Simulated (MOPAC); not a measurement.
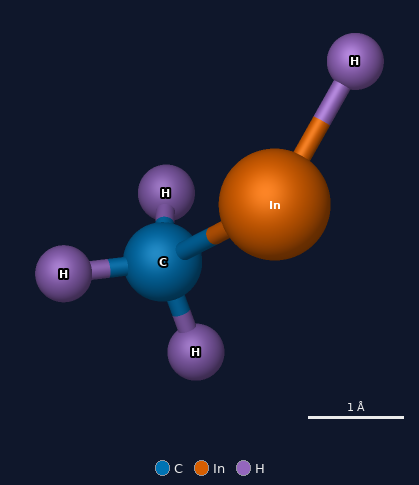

Figure 1. The input geometry (ball-and-stick view, seen at a tilt). Sticks mark near contacts. Bond lengths as drawn: C–H 1.08 to 1.09 Å, C–In 2.16 Å and H–In 1.73 Å.

**Frequency calculation of CH₄In (part 1 of 2)**

The run: frequency calculation of CH₄In, multiplicity 2. Method and program: PM7, unrestricted, dispersion built in (MOPAC 23.2.5).

The geometry was optimised with PM7.

Input file (calc.mop)
```
PM7 FORCE UHF THERMO THREADS=1 AUX(PRECISION=6)
CH4In, PM7

C     -0.178936 +1    -0.414967 +1    -0.560182 +1
In     1.093320 +1     0.637324 +1     0.833037 +1
H     -1.231329 +1    -0.292801 +1    -0.329570 +1
H      0.041363 +1    -1.477586 +1    -0.550128 +1
H     -0.017222 +1    -0.055107 +1    -1.571213 +1
H      0.333209 +1     1.526164 +1     2.110191 +1
```

Command:
```bash
mopac calc.mop
```

Output
```
MOPAC v23.2.5
PM7 CALCULATION RESULTS

 *  PM7        - The PM7 Hamiltonian to be used
 *  UHF        - UNRESTRICTED HARTREE-FOCK CALCULATION
 *  FORCE      - FORCE CALCULATION SPECIFIED
 *  THREADS=1  - MULTI-THREADING NOT USED
 *  AUX        - OUTPUT AUXILIARY INFORMATION
 *  THERMO     - THERMODYNAMIC QUANTITIES TO BE CALCULATED
PM7 FORCE UHF THERMO THREADS=1 AUX(PRECISION=6)
 CH4In, PM7

   ATOM   CHEMICAL          X               Y               Z
  NUMBER   SYMBOL      (ANGSTROMS)     (ANGSTROMS)     (ANGSTROMS)

     1       C         -0.17893600  *  -0.41496700  *  -0.56018200  *
     2      In          1.09332000  *   0.63732400  *   0.83303700  *
     3       H         -1.23132900  *  -0.29280100  *  -0.32957000  *
     4       H          0.04136300  *  -1.47758600  *  -0.55012800  *
     5       H         -0.01722200  *  -0.05510700  *  -1.57121300  *
     6       H          0.33320900  *   1.52616400  *   2.11019100  *

          CARTESIAN COORDINATES

    NO.       ATOM           X           Y           Z

     1         C         -0.1789     -0.4150     -0.5602
     2        In          1.0933      0.6373      0.8330
     3         H         -1.2313     -0.2928     -0.3296
     4         H          0.0414     -1.4776     -0.5501
     5         H         -0.0172     -0.0551     -1.5712
     6         H          0.3332      1.5262      2.1102

           Empirical Formula: C H4 In  =     6 atoms

      MOLECULAR POINT GROUP   :   Cs

          UHF CALCULATION, NO. OF ALPHA ELECTRONS =    6
                           NO. OF BETA  ELECTRONS =    5

          HEAT OF FORMATION =      47.565725 KCALS/MOLE

          CARTESIAN COORDINATE DERIVATIVES

   NUMBER  ATOM         X            Y            Z

     1       C      0.008167     0.002110    -0.005415
     2      In      0.012262    -0.009665     0.011515
     3       H     -0.001061     0.000408     0.004818
     4       H     -0.002151     0.003980    -0.002758
     5       H     -0.015650    -0.005630    -0.004427
     6       H     -0.001566     0.008798    -0.003733

 DIPOLE           X         Y         Z       TOTAL
 POINT-CHG.     3.211    -0.744     0.001     3.296
 HYBRID        -2.179     0.384     0.000     2.213
 SUM            1.032    -0.360     0.001     1.093

          GRADIENT NORM =   0.03032

          TIME FOR SCF CALCULATION =    0.02

          TIME FOR DERIVATIVES     =    0.00

          MOLECULAR WEIGHT =  130.86

          ROTATIONAL CONSTANTS IN CM(-1)

          A =    3.12325868   B =    0.24168727   C =    0.23396000

           PRINCIPAL MOMENTS OF INERTIA IN UNITS OF 10**(-40)*GRAM-CM**2

          A =        8.9627   B =      115.8222   C =      119.6476

          ORIENTATION OF MOLECULE IN FORCE CALCULATION

    NO.       ATOM         X         Y         Z

     1          C      -1.9093   -0.0116    0.0000
     2         In       0.2510   -0.0116    0.0000
     3          H      -2.3209    0.9915    0.0000
     4          H      -2.2907   -0.5263    0.8761
     5          H      -2.2908   -0.5264   -0.8759
     6          H       1.0600    1.5196   -0.0029

    FIRST DERIVATIVES WILL BE USED IN THE CALCULATION OF SECOND DERIVATIVES

          ESTIMATED TIME TO COMPLETE CALCULATION =        0.84 SECONDS

    FOR POINT-GROUP Cs   THERE ARE   2 UNIQUE SYMMETRY FUNCTIONS.

 STEP:   1 TIME =     0.01 SECS, INTEGRAL =      0.01 TIME LEFT: 172799.97
 STEP:   2 TIME =     0.00 SECS, INTEGRAL =      0.01 TIME LEFT: 172799.97
 STEP:   3 TIME =     0.01 SECS, INTEGRAL =      0.02 TIME LEFT: 172799.96
 STEP:   4 TIME =     0.01 SECS, INTEGRAL =      0.02 TIME LEFT: 172799.95
 STEP:   5 TIME =     0.00 SECS, INTEGRAL =      0.02 TIME LEFT: 172799.95
 STEP:   6 TIME =     0.02 SECS, INTEGRAL =      0.04 TIME LEFT: 172799.94
 STEP:   7 TIME =     0.01 SECS, INTEGRAL =      0.05 TIME LEFT: 172799.93
 STEP:   8 TIME =     0.01 SECS, INTEGRAL =      0.05 TIME LEFT: 172799.92
 STEP:   9 TIME =     0.00 SECS, INTEGRAL =      0.05 TIME LEFT: 172799.92
 STEP:  10 TIME =     0.01 SECS, INTEGRAL =      0.06 TIME LEFT: 172799.91
 STEP:  11 TIME =     0.00 SECS, INTEGRAL =      0.06 TIME LEFT: 172799.91
 STEP:  12 TIME =     0.01 SECS, INTEGRAL =      0.07 TIME LEFT: 172799.91
 STEP:  13                       INTEGRAL =      0.07 TIME LEFT: 172799.91
 STEP:  14                       INTEGRAL =      0.07 TIME LEFT: 172799.91
 STEP:  15                       INTEGRAL =      0.07 TIME LEFT: 172799.91
 STEP:  16 TIME =     0.01 SECS, INTEGRAL =      0.08 TIME LEFT: 172799.90
 STEP:  17 TIME =     0.01 SECS, INTEGRAL =      0.09 TIME LEFT: 172799.89
 STEP:  18 TIME =     0.01 SECS, INTEGRAL =      0.09 TIME LEFT: 172799.88

(To convert to Hartree/Bohr^2, multiply by (10^(-21) x N x a0^2)/(4.184 x 627.51) =  0.0642)

           FORCE MATRIX IN MILLIDYNES/ANGSTROM

                  C  1      In  2       H  3       H  4       H  5       H  6
 ------------------------------------------------------------------------------
     C    1   9.315009
    In    2   1.847491   4.139714
     H    3   3.599119   0.367301   4.178205
     H    4   3.586108   0.331063   0.480349   4.164130
     H    5   3.585824   0.327988   0.480104   0.482554   4.164130
     H    6   0.133028   2.508730   0.020293   0.014828   0.014822   2.502854

          HEAT OF FORMATION =      47.565725 KCALS/MOLE

          ZERO POINT ENERGY      23.785 KCAL/MOL

           NORMAL COORDINATE ANALYSIS (Total motion = 1 Angstrom)

   Root No.       1         2         3         4         5         6         7         8

                 1 A"      1 A'      2 A'      2 A"      3 A'      4 A'      5 A'      3 A"

                  64.6     476.1     567.7     710.3     758.4    1278.7    1286.3    1292.3

           1    0.0000   -0.0016    0.2458    0.0000    0.0063   -0.0572    0.0393   -0.0000
           2    0.0000   -0.0188    0.0053    0.0001   -0.0571   -0.0299   -0.0380   -0.0001
           3    0.0059    0.0000   -0.0000    0.0597    0.0001    0.0001    0.0001   -0.0491
           4   -0.0000   -0.0050   -0.0315    0.0000   -0.0014   -0.0004    0.0001    0.0000
           5   -0.0000    0.0064   -0.0004   -0.0000    0.0040    0.0002    0.0001    0.0000
           6   -0.0045   -0.0000    0.0000   -0.0035   -0.0000   -0.0000   -0.0000    0.0002
           7    0.0000   -0.1128    0.2052   -0.0000    0.3926    0.1753   -0.2578    0.0000
           8   -0.0003   -0.0682   -0.0009   -0.0002    0.1144    0.0640   -0.1246    0.0008
           9   -0.1792    0.0001    0.0000   -0.1047   -0.0003   -0.0000    0.0002    0.4463
          10    0.0196    0.0561    0.2431   -0.3890   -0.1979    0.2723   -0.1147   -0.1089
          11    0.1724   -0.0647   -0.0086    0.0239    0.0793    0.1384    0.2814    0.2179
          12    0.1162    0.0009    0.0055   -0.1121   -0.0166    0.2122    0.1201    0.0595
          13   -0.0196    0.0561    0.2431    0.3890   -0.1978    0.2723   -0.1147    0.1089
          14   -0.1720   -0.0647   -0.0086   -0.0244    0.0793    0.1378    0.2808   -0.2177
          15    0.1168   -0.0006   -0.0055   -0.1120    0.0162   -0.2128   -0.1210    0.0603
          16    0.0000    0.5935   -0.0306   -0.0000    0.0915    0.0041    0.0051   -0.0000
          17    0.0007   -0.3106   -0.0025    0.0001   -0.0444   -0.0019   -0.0021   -0.0000
          18    0.3927    0.0006    0.0000    0.0209    0.0001    0.0002   -0.0001   -0.0029

   Root No.       9        10        11        12

                 6 A'      4 A"      7 A'      8 A'

                2060.1    2682.3    2684.4    2776.5

           1    0.0003    0.0000    0.0007    0.0229
           2    0.0002   -0.0001   -0.0509   -0.0003
           3   -0.0000   -0.0568    0.0001    0.0000
           4   -0.0041    0.0000   -0.0000    0.0003
           5   -0.0077    0.0000   -0.0001   -0.0000
           6    0.0000   -0.0001   -0.0000   -0.0000
           7   -0.0004   -0.0000   -0.1806   -0.1116
           8   -0.0008   -0.0001    0.4290    0.3127
           9   -0.0000   -0.0292   -0.0008   -0.0002
          10    0.0009   -0.1657    0.0873   -0.0996
          11   -0.0004   -0.2274    0.0938   -0.1548
          12   -0.0007    0.3600   -0.2049    0.2641
          13    0.0009    0.1657    0.0872   -0.0996
          14   -0.0004    0.2287    0.0945   -0.1552
          15    0.0007    0.3592    0.2046   -0.2638
          16    0.4619   -0.0000    0.0002    0.0004
          17    0.8729    0.0000   -0.0002    0.0006
          18   -0.0016   -0.0001   -0.0000    0.0005

           MASS-WEIGHTED COORDINATE ANALYSIS (NORMAL COORDINATES)

   Root No.       1         2         3         4         5         6         7         8

                 1 A"      1 A'      2 A'      2 A"      3 A'      4 A'      5 A'      3 A"

                  64.6     476.1     567.7     710.3     758.4    1278.7    1286.3    1292.3

           1    0.0000   -0.0077    0.8507    0.0000    0.0392   -0.3286    0.2357   -0.0000
           2    0.0001   -0.0927    0.0182    0.0004   -0.3540   -0.1718   -0.2278   -0.0006
           3    0.0388    0.0002   -0.0000    0.3325    0.0005    0.0004    0.0005   -0.2850
           4   -0.0000   -0.0767   -0.3372    0.0000   -0.0276   -0.0066    0.0023    0.0000
           5   -0.0002    0.0978   -0.0039   -0.0000    0.0761    0.0028    0.0028    0.0000
           6   -0.0921   -0.0002    0.0000   -0.0610   -0.0001   -0.0001   -0.0000    0.0035
           7    0.0000   -0.1606    0.2057   -0.0000    0.7047    0.2917   -0.4480    0.0000
           8   -0.0006   -0.0971   -0.0009   -0.0004    0.2054    0.1064   -0.2166    0.0014
           9   -0.3409    0.0002    0.0000   -0.1689   -0.0005   -0.0000    0.0003    0.7505
          10    0.0372    0.0800    0.2437   -0.6276   -0.3551    0.4531   -0.1994   -0.1831
          11    0.3280   -0.0921   -0.0086    0.0385    0.1423    0.2303    0.4891    0.3664
          12    0.2210    0.0012    0.0055   -0.1808   -0.0297    0.3530    0.2087    0.1000
          13   -0.0372    0.0800    0.2437    0.6276   -0.3551    0.4530   -0.1994    0.1831
          14   -0.3272   -0.0921   -0.0087   -0.0393    0.1424    0.2293    0.4881   -0.3661
          15    0.2222   -0.0009   -0.0055   -0.1806    0.0290   -0.3540   -0.2104    0.1013
          16    0.0000    0.8456   -0.0307   -0.0000    0.1643    0.0068    0.0088   -0.0000
          17    0.0014   -0.4425   -0.0025    0.0001   -0.0797   -0.0031   -0.0037   -0.0000
          18    0.7471    0.0008    0.0000    0.0337    0.0002    0.0003   -0.0002   -0.0050

   Root No.       9        10        11        12

                 6 A'      4 A"      7 A'      8 A'

                2060.1    2682.3    2684.4    2776.5

           1    0.0011    0.0000    0.0040    0.1392
           2    0.0006   -0.0006   -0.2913   -0.0016
           3   -0.0000   -0.2902    0.0006    0.0001
           4   -0.0441    0.0000   -0.0004    0.0061
           5   -0.0825    0.0000   -0.0016   -0.0000
           6    0.0002   -0.0018   -0.0000   -0.0001
           7   -0.0004   -0.0000   -0.2992   -0.1961
           8   -0.0008   -0.0001    0.7107    0.5495
           9   -0.0000   -0.0432   -0.0013   -0.0004
          10    0.0009   -0.2451    0.1446   -0.1750
          11   -0.0004   -0.3364    0.1553   -0.2720
          12   -0.0007    0.5326   -0.3394    0.4642
          13    0.0009    0.2451    0.1445   -0.1750
          14   -0.0004    0.3384    0.1566   -0.2728
          15    0.0007    0.5314    0.3389   -0.4637
          16    0.4656   -0.0000    0.0003    0.0007
          17    0.8800    0.0000   -0.0003    0.0011
          18   -0.0016   -0.0001   -0.0000    0.0008

          DESCRIPTION OF VIBRATIONS

 VIBRATION          1    1A"         ATOM PAIR     ENERGY CONTRIBUTION    RADIAL
 FREQUENCY            64.62         C 1 -- H 4         +34.4% (587.5%)      0.3%
 TRANSITION DIPOLE   0.0972         C 1 -- H 5         +34.4% (587.5%)      0.3%
 TRAVEL (Ang.)       0.0000         C 1 -- H 3         +29.0% (539.2%)      0.0%
 REDUCED MASS        0.3862         In2 -- H 6          +1.8% (133.7%)      0.0%
 EFFECTIVE MASS      3.6591
 FORCE CONSTANT      0.0009

 VIBRATION          2    1A'         ATOM PAIR     ENERGY CONTRIBUTION    RADIAL
 FREQUENCY           476.06         In2 -- H 6         +74.1% ( 97.2%)      0.2%
 TRANSITION DIPOLE   0.2629         C 1 -- H 3         +11.9% ( 39.0%)     12.4%
 TRAVEL (Ang.)       0.4044         C 1 -- H 4          +5.6% ( 26.8%)     11.9%
 REDUCED MASS        0.8663         C 1 -- H 5          +5.6% ( 26.8%)     11.9%
 EFFECTIVE MASS      1.7451
 FORCE CONSTANT      0.1157

 VIBRATION          3    2A'         ATOM PAIR     ENERGY CONTRIBUTION    RADIAL
 FREQUENCY           567.68         C 1 -- In2         +31.5% (127.6%)    100.0%
 TRANSITION DIPOLE   0.9258         C 1 -- H 3         +23.0% (108.8%)     12.4%
 TRAVEL (Ang.)       0.1235         C 1 -- H 4         +22.6% (108.1%)     14.4%
 REDUCED MASS        7.7897         C 1 -- H 5         +22.6% (108.1%)     14.4%
 EFFECTIVE MASS     20.7483
 FORCE CONSTANT      1.4790

 VIBRATION          4    2A"         ATOM PAIR     ENERGY CONTRIBUTION    RADIAL
 FREQUENCY           710.32         C 1 -- H 5         +39.0% ( 91.1%)      6.9%
 TRANSITION DIPOLE   0.5676         C 1 -- H 4         +39.0% ( 91.1%)      6.8%
 TRAVEL (Ang.)       0.4279         C 1 -- H 3         +13.8% ( 54.3%)      0.0%
 REDUCED MASS        0.5186         C 1 -- In2          +8.2% ( 41.9%)      0.0%
 EFFECTIVE MASS      2.6982
 FORCE CONSTANT      0.1542

 VIBRATION          5    3A'         ATOM PAIR     ENERGY CONTRIBUTION    RADIAL
 FREQUENCY           758.44         C 1 -- H 3         +46.3% ( 95.5%)      9.3%
 TRANSITION DIPOLE   0.6724         C 1 -- H 4         +21.8% ( 65.6%)      3.6%
 TRAVEL (Ang.)       0.4074         C 1 -- H 5         +21.8% ( 65.5%)      3.6%
 REDUCED MASS        0.5357         C 1 -- In2          +9.3% ( 42.8%)      2.4%
 EFFECTIVE MASS      2.9408
 FORCE CONSTANT      0.1816

 VIBRATION          6    4A'         ATOM PAIR     ENERGY CONTRIBUTION    RADIAL
 FREQUENCY          1278.72         C 1 -- H 5         +38.3% ( 57.2%)      3.6%
 TRANSITION DIPOLE   1.2059         C 1 -- H 4         +38.2% ( 57.2%)      3.6%
 TRAVEL (Ang.)       0.3148         C 1 -- H 3         +16.8% ( 37.9%)      0.1%
 REDUCED MASS        0.5321         C 1 -- In2          +6.7% ( 23.9%)     77.3%
 EFFECTIVE MASS      2.0309
 FORCE CONSTANT      0.5126

 VIBRATION          7    5A'         ATOM PAIR     ENERGY CONTRIBUTION    RADIAL
 FREQUENCY          1286.35         C 1 -- H 4         +34.7% ( 53.2%)      0.0%
 TRANSITION DIPOLE   0.9402         C 1 -- H 5         +34.7% ( 53.1%)      0.0%
 TRAVEL (Ang.)       0.3576         C 1 -- H 3         +24.8% ( 44.9%)     15.6%
 REDUCED MASS        0.4100         C 1 -- In2          +5.9% ( 22.0%)     50.6%
 EFFECTIVE MASS      1.8320
 FORCE CONSTANT      0.3997
```

Time and hardware: the MOPAC run behind this (6 atoms in its input) took 0.16 s on one thread of Arm Neoverse N1. The host was shared with other jobs.
